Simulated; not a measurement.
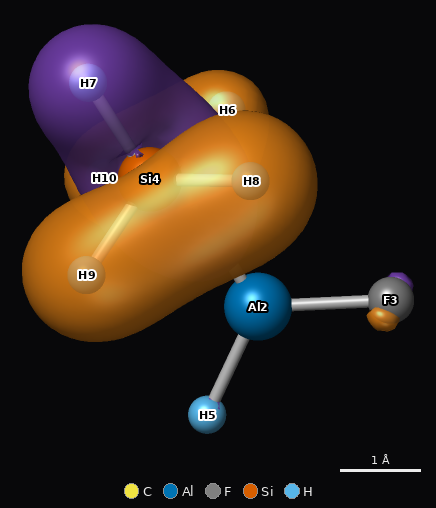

The picture shows: CH$_{6}$AlFSi (SMILES [F][AlH][CH2][SiH3]). The HOMO−1 at ±0.1 Å⁻³ᐟ² (orange and purple are the two phases), seen at an oblique angle.

Geometry: B3LYP-D3(BJ)/def2-SVP.

All numbers below come from isolated molecule in a Gaussian basis; Kohn-Sham density functional theory, functional PBE0.

```yaml
atoms:
  - { symbol: C, position_ang: [-1.4747, -0.1719, 0.0073] }
  - { symbol: Al, position_ang: [-0.2588, 0.8803, -1.0819] }
  - { symbol: F, position_ang: [-0.5156, 2.5288, -1.1851] }
  - { symbol: Si, position_ang: [-0.9521, -0.4179, 1.8020] }
  - { symbol: H, position_ang: [0.9688, 0.3191, -1.8959] }
  - { symbol: H, position_ang: [-2.4680, 0.3114, 0.0051] }
  - { symbol: H, position_ang: [-1.9240, -1.2598, 2.5609] }
  - { symbol: H, position_ang: [-0.8344, 0.9024, 2.4900] }
  - { symbol: H, position_ang: [0.3850, -1.0837, 1.8601] }
  - { symbol: H, position_ang: [-1.5853, -1.1719, -0.4505] }
```

> Describe this orbital and give its energy.

Its weight (Hirshfeld) is mainly on Si4 (about 35 %), C1 (about 25 %), H8 (about 15 %), H9 (about 10 %) and H7 (about 5 %). Its energy is −9.47 eV.

Run time: the run behind this (10 atoms in its input) needed 8.4 s on 2 threads of Arm Neoverse V1. Launch command: `dft run input.yaml --threads 2 --pin off --max-ram 4350MiB --events-out events.jsonl --progress --plain --runs-dir runs`. The host was shared, so the time is rough. The program was a development build.
